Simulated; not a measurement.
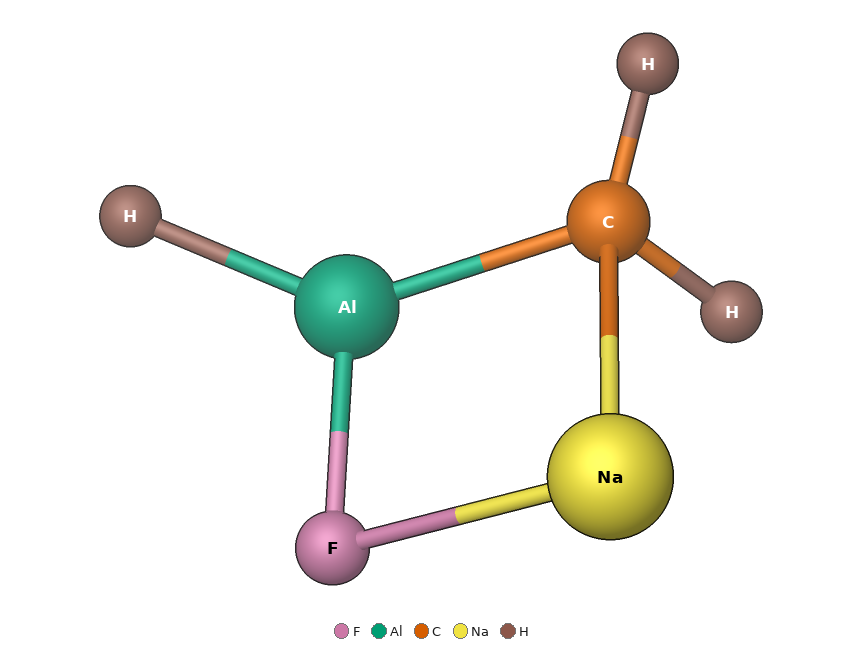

Computed geometry: PBE0-D4/def2-TZVP optimisation. No frequency run is at hand to confirm it as a minimum. Level of theory: RKS PBE0-D4/def2-TZVPP.

Estimate the LUMO energy (Kohn–Sham orbital).

Answer. −1.31 eV.

What is the dispersion correction?

Answer. −9.5 kJ/mol.

Estimate the HOMO energy (Kohn–Sham orbital).

Answer. −4.88 eV.

Cost: the PBE0-D4/def2-TZVPP run behind this (7 atoms in its input) took 3 s (wall time) on 2 threads of Arm Neoverse V1. The host was shared with other jobs. The program was a development build.
